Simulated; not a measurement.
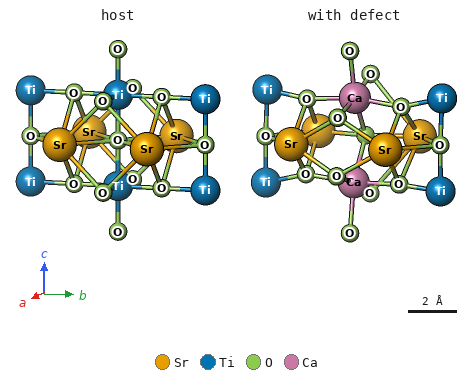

Left: perfect SrTiO$_{3}$. Right: the same region with a pair of point defects, after relaxing the atoms in a supercell of 40 sites. The picture is a ball-and-stick view of the atoms within 4.6 Å of one point, in a slice 5.0 Å thick across the line of sight, seen slightly off an axis.

Computed with an electronic-structure code, DFT, PBEsol, PAW, plane waves. (plane-wave cutoff 420 eV; k-point mesh 1 × 1 × 1; mesh shifted by (0.25, 0.25, 0.25); collinear spin) Fermi-Dirac smearing of 0.01 eV. The axes drawn are those of the host's conventional cell.

> Which defect is it?

Two titanium atoms are replaced by calcium, the two sites 3.9 Å apart.

The charge state of the cell is 0.

> What does the relaxation do around it?

One site: in the host the Ti atom has 6 O at 1.95 Å; the Ca atom ends with 6 O at 2.10 to 2.35 Å. The other site: in the host the Ti atom has 6 O at 1.95 Å; the Ca atom ends with 6 O at 2.10 to 2.34 Å. Of the host's atoms, an oxygen atom moves furthest from its site, by 1.54 Å. The Ca atom itself moves about 0.15 Å from where it was put, the exact value depending on how a shift of the host is counted. The Ca atom itself moves about 0.14 Å from where it was put, the exact value depending on how a shift of the host is counted. The cell's net moment is 2.00 μB.

Limits of the set-up: the periodic images lie only 7.8 Å apart, so the values are limited by the cell's size.

Time and hardware: the PBEsol relaxation behind this (40 atoms in its input) needed 30 s (wall time) on one NVIDIA GB200 GPU, with 8 threads of Arm Neoverse V2. Launch command: `dft run in.yaml --threads 8 --pin off --max-ram 118750MiB --runs-dir r --events-out ev --progress --plain --backend cuda --devices 0, --max-vram 170GiB`. The machine was shared with other jobs. The program was a development build.
